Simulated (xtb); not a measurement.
# doublet [CH6B4]+: GFN1-xTB

We compute an optimisation with harmonic vibrations of doublet [CH6B4]+. 

The results are computed with xtb 6.7.1.

6 further runs of the same task are left out: 1 that didn't finish, 5 set aside as unsound or not needed.

### 1 The structure to begin with

The species is [CH6B4]+ (11 atoms), meant as a doublet with charge +1. SMILES of the parent species: `BB1BBC1`. The shape was relaxed beforehand at GFN2-xTB. The run starts from this shape.

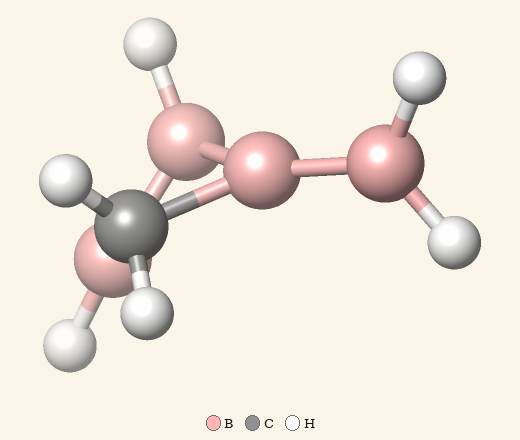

Viewed from a chosen angle; boron pink, carbon grey, hydrogen white.

### 2 An optimisation with harmonic vibrations at GFN1-xTB

Contents of mol.coord:

```
$coord
      0.420388473684      3.504270330984     -1.884529377783  b
      0.244039231734      1.097874186624     -0.124249492694  b
     -0.392968547616     -0.064779811552      2.601945003736  b
     -1.681157052251     -2.529133856154      1.673106818960  b
      0.552499227057     -1.929599345855     -0.336333455661  c
      2.141116390985      4.913609177468     -1.880598747444  h
     -1.242532721464      4.114462896625     -3.234493029432  h
      1.175957670093      0.126177013341      4.156395919331  h
     -3.193164719086     -4.121700547683      1.496266248217  h
     -0.311899296869     -2.422893453428     -2.143554137686  h
      2.411328329545     -2.796171054825     -0.284857316026  h
$end
```

Started as:

```console
$ xtb mol.coord --gfn 1 --chrg 1 -u 1 --ohess normal --pop -P 1 > out.txt 2> xtb.err
```

What it wrote:

```text
* xtb version 6.7.1
[...]
          :  # basis functions                  32          :
[...]
          :  # electrons                        21          :
[...]
          :  Hamiltonian                  GFN1-xTB          :
[...]
          :  net charge                          1          :
          :  unpaired electrons                  1          :
[...]
   *** convergence criteria satisfied after 11 iterations ***
[...]
   *** GEOMETRY OPTIMIZATION CONVERGED AFTER 14 ITERATIONS ***
[...]
   *** convergence criteria satisfied after 3 iterations ***
[...]
         ::                     SUMMARY                     ::
         :::::::::::::::::::::::::::::::::::::::::::::::::::::
         :: total energy             -10.359691923277 Eh    ::
         :: gradient norm              0.000559657931 Eh/a0 ::
         :: HOMO-LUMO gap              1.994285316553 eV    ::
         ::.................................................::
         :: SCC energy               -10.522774160697 Eh    ::
         :: -> electrostatic           0.105164603611 Eh    ::
         :: repulsion energy           0.166362321398 Eh    ::
         :: dispersion energy         -0.003280083977 Eh    ::
         :: halogen bond corr.         0.000000000000 Eh    ::
         :: add. restraining           0.000000000000 Eh    ::
         :: total charge               1.000000000000 e     ::
         :::::::::::::::::::::::::::::::::::::::::::::::::::::
[...]
        11        1.0000           -0.6039187             -16.4335 (HOMO)
        12                         -0.5306301             -14.4392 (LUMO)
[...]
     #   Z sym  total        # sym  WBO       # sym  WBO       # sym  WBO
 ---------------------------------------------------------------------------
     1   5      3.089 --     2      1.009     6      0.926     7      0.893
                             3      0.132
     2   5      3.135 --     1      1.009     5      0.986     3      0.748
                             4      0.166
     3   5      3.033 --     4      0.995     8      0.901     2      0.748
                             5      0.174     1      0.132
     4   5      3.147 --     3      0.995     5      0.939     9      0.901
                             2      0.166
     5   6      3.974 --     2      0.986     4      0.939    11      0.923
                            10      0.883     3      0.174
     6   1      0.996 --     1      0.926
     7   1      0.998 --     1      0.893
     8   1      0.996 --     3      0.901
[...]
 projected vibrational frequencies (cm⁻¹)
eigval :       -0.00    -0.00    -0.00     0.00     0.00     0.00
eigval :      121.32   137.00   200.87   278.05   306.20   415.46
eigval :      500.10   540.52   575.04   636.13   700.84   745.73
eigval :      764.93   782.83   863.81   899.74   952.69  1044.18
eigval :     1060.36  1169.73  1286.82  2520.28  2521.01  2590.65
eigval :     2609.01  2996.92  3054.61
 reduced masses (amu)
    1:      3.72    2:      5.58    3:      3.95    4:      4.16    5:      3.79    6:      3.24
[...]
         ::                  THERMODYNAMIC                  ::
         :::::::::::::::::::::::::::::::::::::::::::::::::::::
         :: total free energy         -10.320062442518 Eh   ::
         ::.................................................::
         :: total energy              -10.359691923277 Eh   ::
         :: zero point energy           0.068971176504 Eh   ::
         :: G(RRHO) w/o ZPVE           -0.029341695746 Eh   ::
         :: G(RRHO) contrib.            0.039629480758 Eh   ::
         :::::::::::::::::::::::::::::::::::::::::::::::::::::
[...]
          | TOTAL ENERGY              -10.359691923277 Eh   |
          | TOTAL ENTHALPY            -10.282501457016 Eh   |
          | TOTAL FREE ENERGY         -10.320062442518 Eh   |
          | GRADIENT NORM               0.000559656686 Eh/α |
[...]
```

Standard error:

```text
normal termination of xtb
```

It took 0.35 s on 1 thread of Arm Neoverse V2, shared host.

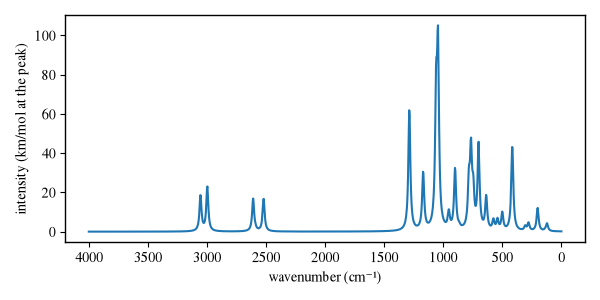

Harmonic infrared spectrum, unscaled, lines broadened by 10 cm⁻¹.

### 3 Summary of results

At GFN1-xTB:

| quantity | value |
| --- | --- |
| total energy at the end | -10.35969 Eh |
| HOMO energy (partly filled) | -16.43 eV |
| LUMO energy | -14.44 eV |
| dispersion energy | -8.61 kJ/mol |
| lowest harmonic wavenumber | 121 cm⁻¹ |
| highest harmonic wavenumber | 3055 cm⁻¹ |
| zero-point energy | 181.1 kJ/mol |

In words: At the final geometry: Bond lengths: B1–B2 1.597 Å, B2–B3 1.690 Å, B3–B4 1.609 Å, B2–C5 1.573 Å, B4–C5 1.593 Å, B1–H6 1.177 Å, B1–H7 1.184 Å, B3–H8 1.187 Å, B4–H9 1.173 Å, C5–H10 1.092 Å, C5–H11 1.088 Å. Some angles: B1–B2–B3 127.4°, B1–B2–C5 146.5°, B3–B2–C5 86.1°, B2–B3–B4 84.0°, B3–B4–C5 88.2°, B2–C5–B4 88.4°, B2–B1–H6 121.4°, B2–B1–H7 116.2°, B2–B3–H8 113.1°, B4–B3–H8 128.7°. All 27 modes are real, so the shape is a minimum at this level.
